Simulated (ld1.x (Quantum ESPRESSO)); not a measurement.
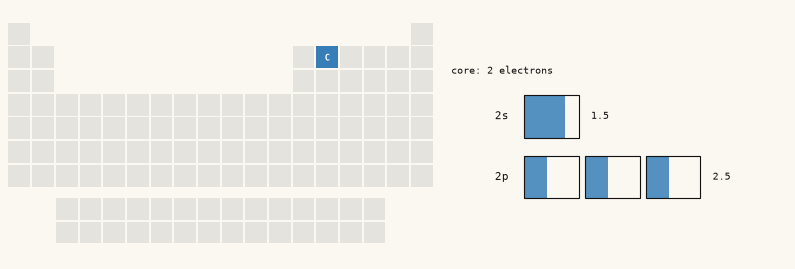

Left, the place of carbon in the periodic table; right, the valence shells of the reference configuration: a box for each of the 2l + 1 orbitals, shaded by the share of the shell that is filled, with the electron count at the right.

# Run report: C, pseudopotential generation (part 1 of 2)

System: carbon (C, Z = 6), core [He], reference valence 2s1.5 2p2.5, valence charge 4.
Method: PAW potential, PBE, fully relativistic, made with ld1.x (Quantum ESPRESSO) 7.5.

The input:
```
 &input
   title='C', zed=6., rel=2, dft='PBE', iswitch=3,
   config='[He] 2s1.5 2p2.5 3d-2', rel_dist='average',
   nld=5, rlderiv=2.20, eminld=-3.0, emaxld=5.0, deld=0.02
 /
 &inputp
   pseudotype=3, lpaw=.true., tm=.true., lloc=-1, rcloc=1.30,
   nlcc=.true.,
   which_augfun='PSQ', rmatch_augfun_nc=.true.,
   file_pseudopw='C.UPF', file_wfcaegen='ae.wfc', file_wfcncgen='nc.wfc', file_beta='beta', file_chi='chi', file_wfcusgen='us.wfc'
 /
5
2S  1  0   1.50   0.00  0.95  1.25  0.0
2S  1  0   0.00  -0.35  0.95  1.25  0.0
2P  2  1   2.50   0.00  1.60  1.85  0.0
2P  2  1   0.00   0.60  1.60  1.85  0.0
3D  3  2  -2.00   0.10  1.65  2.00  0.0
 &test
   configts(1)='2s1.5 2p2.5'
 /
```

Input of the test run:
```
 &input
   title='C', zed=6., rel=2, dft='PBE', iswitch=2,
   config='[He] 2s1.5 2p2.5 3d-2', rel_dist='average'
 /
 &test
   file_pseudo='C.UPF', nconf=8,
   configts(1)='2s1.5 2p2.5',
   configts(2)='2s2 2p2',
   configts(3)='2s2 2p1',
   configts(4)='2s2 2p0',
   configts(5)='2s2 2p2.3',
   configts(6)='2s2 2p1.5',
   configts(7)='2s1 2p3',
   configts(8)='2s1 2p0'
 /
```

Launched with:
```bash
ld1.x < C.in > C.out
```

The program's output:
```
     Program LD1 v.7.5

     !!!!!!!!!!!!!!!!!!! WARNING !!!!!!!!!!!!!!!!!!!!!!!
     Message from routine ld1_readin:
     US requires at least two energies per channel 3D
     !!!!!!!!!!!!!!!!!!!!!!!!!!!!!!!!!!!!!!!!!!!!!!!!!!!

     !!!!!!!!!!!!!!!!!!! WARNING !!!!!!!!!!!!!!!!!!!!!!!
     Message from routine ld1_readin:
     US requires at least two energies per channel 3D
     !!!!!!!!!!!!!!!!!!!!!!!!!!!!!!!!!!!!!!!!!!!!!!!!!!!
     --------------------------- All-electron run ----------------------------

     C
     dirac relativistic calculation

     atomic number is  6.00
     dft =PBE   lsd =0 sic =0 latt =0  beta=0.20 tr2=1.0E-14
     Exchange-correlation= PBE
                           (   1   4   3   4   0   0   0)
     mesh =1073 r(mesh) = 100.30751 a.u. xmin = -7.00 dx = 0.01250
     1 Ry =  13.60569312 eV, c = 137.03599908

     n l j   nl                  e(Ry)          e(Ha)          e(eV)
     Spin orbit split results
     1 0 0.5 1S 1( 2.00)       -20.1293       -10.0646      -273.8725
     2 0 0.5 2S 1( 1.50)        -1.0278        -0.5139       -13.9837
     2 1 0.5 2P 1( 0.83)        -0.4051        -0.2025        -5.5115
     2 1 1.5 2P 1( 1.67)        -0.4044        -0.2022        -5.5027
     Averaged results
     1 0     1S 1( 2.00)       -20.1293       -10.0646      -273.8725
     2 0     2S 1( 1.50)        -1.0278        -0.5139       -13.9837
     2 1     2P 1( 2.50)        -0.4047        -0.2023        -5.5056

     final scf error:  7.7E-15 reached in  22 iterations

     Etot =     -75.218714 Ry,     -37.609357 Ha,   -1023.402743 eV

     Ekin =      75.022330 Ry,      37.511165 Ha,    1020.730797 eV
     Encl =    -175.378956 Ry,     -87.689478 Ha,   -2386.152250 eV
     Eh   =      35.236402 Ry,      17.618201 Ha,     479.415674 eV
     Exc  =     -10.098491 Ry,      -5.049245 Ha,    -137.396964 eV

     normalization and overlap integrals

     s(1S/1S) =  1.000000  <r> =   0.2706  <r2> =    0.0992  r(max) =   0.1730
     s(2S/2S) =  1.000000  <r> =   1.5681  <r2> =    2.9768  r(max) =   1.2162
     s(2P/2P) =  1.000000  <r> =   1.7857  <r2> =    4.1821  r(max) =   1.2011
     s(2P/2P) =  1.000000  <r> =   1.7871  <r2> =    4.1885  r(max) =   1.2011

     ------------------------ End of All-electron run ------------------------

     --------------------- Generating PAW atomic setup --------------------

      Generating local potential from pseudized AE potential:
      Matching radius rcloc =   1.3000

      Local pseudo, rcloc= 1.295 Estimated cut-off energy=    14.34 Ry

      Computing core charge for nlcc:

       r > 0.51 : true rho core
       r < 0.51 : rho core = a sin(br)/r    a=   4.60  b=   5.07

      Integrated core pseudo-charge :   0.65

     Fully relativistic calculation: |psi|^2

     Wfc 2S LC norm =  0.99995587 SC norm =  0.00004217 missing  0.00000196
     Speed at rcutus      1.003 a.u.,  v/c =  0.007320,  (v/c)^2 =  0.00005358

     Wfc 2P LC norm =  0.99996716 SC norm =  0.00003267 missing  0.00000017
     Speed at rcutus      0.544 a.u.,  v/c =  0.003972,  (v/c)^2 =  0.00001578

     Wfc 2P LC norm =  0.99996720 SC norm =  0.00002911 missing  0.00000369
     Speed at rcutus      0.545 a.u.,  v/c =  0.003974,  (v/c)^2 =  0.00001580
      Wfc-us  2S rcutus= 1.263  Estimated cut-off energy=    28.11 Ry
      Wfc-us  2S rcutus= 1.263  Estimated cut-off energy=    29.40 Ry
      Wfc-us  2P rcutus= 1.837  Estimated cut-off energy=    22.99 Ry
      Wfc-us  2P rcutus= 1.837  Estimated cut-off energy=    22.99 Ry
      Wfc-us  2P rcutus= 1.837  Estimated cut-off energy=    29.97 Ry
      Wfc-us  2P rcutus= 1.837  Estimated cut-off energy=    29.95 Ry
      Wfc-us  3D rcutus= 1.980  Estimated cut-off energy=    26.03 Ry
      Wfc-us  3D rcutus= 1.980  Estimated cut-off energy=    26.03 Ry

     Required augmentation: PSQ   radius:    2.000000

     Q pseudized with Bessel functions
     Expected ecutrho=     274.1729 due to l1=  1   l2=  1

     Estimated PAW energy =  -17.456570 Ryd

     The PAW screened D coefficients
     1.05769     0.89158     0.00000     0.00000     0.00000     0.00000
     0.00000     0.00000
     0.89158     0.75189     0.00000     0.00000     0.00000     0.00000
     0.00000     0.00000
     0.00000     0.00000    -0.29118     0.00000    -0.18997     0.00000
     0.00000     0.00000
     0.00000     0.00000     0.00000    -0.29028     0.00000    -0.18947
     0.00000     0.00000
     0.00000     0.00000    -0.18997     0.00000    -0.11205     0.00000
     0.00000     0.00000
     0.00000     0.00000     0.00000    -0.18947     0.00000    -0.11177
     0.00000     0.00000
     0.00000     0.00000     0.00000     0.00000     0.00000     0.00000
    -0.00405     0.00000
     0.00000     0.00000     0.00000     0.00000     0.00000     0.00000
     0.00000    -0.00402

     The PAW descreened D coefficients (US)
     0.60838     0.50404     0.00000     0.00000     0.00000     0.00000
     0.00000     0.00000
     0.50404     0.41764     0.00000     0.00000     0.00000     0.00000
     0.00000     0.00000
     0.00000     0.00000     0.43782     0.00000     0.33263     0.00000
     0.00000     0.00000
     0.00000     0.00000     0.00000     0.43665     0.00000    -0.26877
     0.00000     0.00000
     0.00000     0.00000     0.33263     0.00000     0.37683     0.00000
     0.00000     0.00000
     0.00000     0.00000     0.00000    -0.26877     0.00000     0.37767
     0.00000     0.00000
     0.00000     0.00000     0.00000     0.00000     0.00000     0.00000
     0.00168     0.00000
     0.00000     0.00000     0.00000     0.00000     0.00000     0.00000
     0.00000     0.00163

     ------------------- End of pseudopotential generation -------------------

     --------------------------- All-electron run ----------------------------

     C
     dirac relativistic calculation

     atomic number is  6.00
     dft = SLA  PW   PBX  PBC   lsd =0 sic =0 latt =0  beta=0.20 tr2=1.0E-14
     Exchange-correlation=  SLA  PW   PBX  PBC
                           (   1   4   3   4   0   0   0)
     mesh =1073 r(mesh) = 100.30751 a.u. xmin = -7.00 dx = 0.01250
     1 Ry =  13.60569312 eV, c = 137.03599908

     n l j   nl                  e(Ry)          e(Ha)          e(eV)
     Spin orbit split results
     1 0 0.5 1S 1( 2.00)       -20.1293       -10.0646      -273.8725
     2 0 0.5 2S 1( 1.50)        -1.0278        -0.5139       -13.9837
     2 1 0.5 2P 1( 0.83)        -0.4051        -0.2025        -5.5115
     2 1 1.5 2P 1( 1.67)        -0.4044        -0.2022        -5.5027
     Averaged results
     1 0     1S 1( 2.00)       -20.1293       -10.0646      -273.8725
     2 0     2S 1( 1.50)        -1.0278        -0.5139       -13.9837
     2 1     2P 1( 2.50)        -0.4047        -0.2023        -5.5056

     final scf error:  7.7E-15 reached in  22 iterations

     Etot =     -75.218714 Ry,     -37.609357 Ha,   -1023.402743 eV

     Ekin =      75.022330 Ry,      37.511165 Ha,    1020.730797 eV
     Encl =    -175.378956 Ry,     -87.689478 Ha,   -2386.152250 eV
     Eh   =      35.236402 Ry,      17.618201 Ha,     479.415674 eV
     Exc  =     -10.098491 Ry,      -5.049245 Ha,    -137.396964 eV

     normalization and overlap integrals

     s(1S/1S) =  1.000000  <r> =   0.2706  <r2> =    0.0992  r(max) =   0.1730
     s(2S/2S) =  1.000000  <r> =   1.5681  <r2> =    2.9768  r(max) =   1.2162
     s(2P/2P) =  1.000000  <r> =   1.7857  <r2> =    4.1821  r(max) =   1.2011
     s(2P/2P) =  1.000000  <r> =   1.7871  <r2> =    4.1885  r(max) =   1.2011

     ------------------------ End of All-electron run ------------------------

     Computing logarithmic derivative in   2.20232
     Computing logarithmic derivative in   2.20232
     Computing the partial wave expansion
     R is outside the sphere for l=    0 j= 0.50
     R is outside the sphere for l=    0 j= 0.50
     R is outside the sphere for l=    1 j= 0.50
     R is outside the sphere for l=    1 j= 0.50
     R is outside the sphere for l=    1 j= 1.50
     R is outside the sphere for l=    1 j= 1.50
     R is outside the sphere for l=    2 j= 1.50
     R is outside the sphere for l=    2 j= 2.50

     ---------------------- Testing the pseudopotential ----------------------

     C
     dirac relativistic calculation

     atomic number is  6.00   valence charge is  4.00
     dft = SLA  PW   PBX  PBC   lsd =0 sic =0 latt =0  beta=0.20 tr2=1.0E-14
     mesh =1073 r(mesh) = 100.30751 xmin = -7.00 dx = 0.01250

     n l  j  nl             e AE (Ry)       e PS (Ry)    De AE-PS (Ry)
     1 0 0.5 2S   1( 1.50)       -1.02779       -1.02779        0.00001
     2 1 0.5 2P   1( 0.83)       -0.40509       -0.40509        0.00000
     2 1 1.5 2P   1( 1.67)       -0.40444       -0.40444        0.00000

     eps = 9.5E-16  iter =  4

     Etot =     -75.218714 Ry,     -37.609357 Ha,   -1023.402743 eV
     Etotps =   -17.456585 Ry,      -8.728293 Ha,    -237.508939 eV

     Ekin =      11.140500 Ry,       5.570250 Ha,     151.574223 eV
     Encl =     -27.184051 Ry,     -13.592025 Ha,    -369.857855 eV
     Ehrt =       8.685461 Ry,       4.342731 Ha,     118.171718 eV
     Ecxc =     -10.098495 Ry,      -5.049248 Ha,    -137.397025 eV
     (Ecc =      -1.024047 Ry,      -0.512024 Ha,     -13.932873 eV)

     ---------------------- End of pseudopotential test ----------------------
```

Output of the test run (extracts):
```
     ---------------------- Testing the pseudopotential ----------------------

     C
     dirac relativistic calculation

     atomic number is  6.00   valence charge is  4.00
     dft =SLA  PW   PBX  PBC   lsd =0 sic =0 latt =0  beta=0.20 tr2=1.0E-14
     mesh =1073 r(mesh) = 100.30751 xmin = -7.00 dx = 0.01250

     n l  j  nl             e AE (Ry)       e PS (Ry)    De AE-PS (Ry)
     1 0 0.5 2S   1( 1.50)       -1.02779       -1.02779        0.00001
     2 1 0.5 2P   1( 0.83)       -0.40509       -0.40509        0.00000
     2 1 1.5 2P   1( 1.67)       -0.40444       -0.40444        0.00000

     eps = 9.5E-16  iter =  4

     Etot =     -75.218714 Ry,     -37.609357 Ha,   -1023.402744 eV
     Etotps =   -17.456585 Ry,      -8.728293 Ha,    -237.508939 eV

     Ekin =      11.140500 Ry,       5.570250 Ha,     151.574223 eV
     Encl =     -27.184051 Ry,     -13.592025 Ha,    -369.857855 eV
     Ehrt =       8.685461 Ry,       4.342731 Ha,     118.171718 eV
     Ecxc =     -10.098495 Ry,      -5.049248 Ha,    -137.397025 eV
     (Ecc =      -1.024047 Ry,      -0.512024 Ha,     -13.932873 eV)

     ---------------------- End of pseudopotential test ----------------------

     ---------------------- Testing the pseudopotential ----------------------

     C
     dirac relativistic calculation

     atomic number is  6.00   valence charge is  4.00
     dft =SLA  PW   PBX  PBC   lsd =0 sic =0 latt =0  beta=0.20 tr2=1.0E-14
     mesh =1073 r(mesh) = 100.30751 xmin = -7.00 dx = 0.01250

     n l  j  nl             e AE (Ry)       e PS (Ry)    De AE-PS (Ry)
     1 0 0.5 2S   1( 2.00)       -1.01065       -1.01059       -0.00007
     2 1 0.5 2P   1( 0.67)       -0.38890       -0.38886       -0.00004
     2 1 1.5 2P   1( 1.33)       -0.38826       -0.38822       -0.00004

     eps = 2.5E-16  iter = 18

     Etot =     -75.530055 Ry,     -37.765028 Ha,   -1027.638756 eV
     Etotps =   -17.767920 Ry,      -8.883960 Ha,    -241.744868 eV
     dEtot_ae =      -0.311341 Ry
     dEtot_ps =      -0.311335 Ry,   Delta E=      -0.000006 Ry

     Ekin =      11.493898 Ry,       5.746949 Ha,     156.382444 eV
     Encl =     -27.868248 Ry,     -13.934124 Ha,    -379.166826 eV
     Ehrt =       8.765013 Ry,       4.382506 Ha,     119.254072 eV
     Ecxc =     -10.158583 Ry,      -5.079291 Ha,    -138.214558 eV
     (Ecc =      -1.024047 Ry,      -0.512024 Ha,     -13.932873 eV)

     ---------------------- End of pseudopotential test ----------------------

     ---------------------- Testing the pseudopotential ----------------------

     C
     dirac relativistic calculation

     atomic number is  6.00   valence charge is  4.00
     dft =SLA  PW   PBX  PBC   lsd =0 sic =0 latt =0  beta=0.20 tr2=1.0E-14
     mesh =1073 r(mesh) = 100.30751 xmin = -7.00 dx = 0.01250

     n l  j  nl             e AE (Ry)       e PS (Ry)    De AE-PS (Ry)
     1 0 0.5 2S   1( 2.00)       -1.89318       -1.89325        0.00007
     2 1 0.5 2P   1( 0.33)       -1.25039       -1.25040        0.00001
     2 1 1.5 2P   1( 0.67)       -1.24953       -1.24976        0.00023

     eps = 6.4E-15  iter = 21

     Etot =     -74.731749 Ry,     -37.365875 Ha,   -1016.777245 eV
     Etotps =   -16.969680 Ry,      -8.484840 Ha,    -230.884254 eV
     dEtot_ae =       0.486965 Ry
     dEtot_ps =       0.486905 Ry,   Delta E=       0.000060 Ry

     Ekin =      10.702520 Ry,       5.351260 Ha,     145.615198 eV
     Encl =     -23.695703 Ry,     -11.847851 Ha,    -322.396461 eV
     Ehrt =       5.544750 Ry,       2.772375 Ha,      75.440166 eV
     Ecxc =      -9.521246 Ry,      -4.760623 Ha,    -129.543157 eV
     (Ecc =      -1.024047 Ry,      -0.512024 Ha,     -13.932873 eV)

     ---------------------- End of pseudopotential test ----------------------
```

(Continued in part 2.) Outcome of the run: generated.

Timing: the calculation behind this needed 1.3 s of wall time on one thread (processor not recorded).
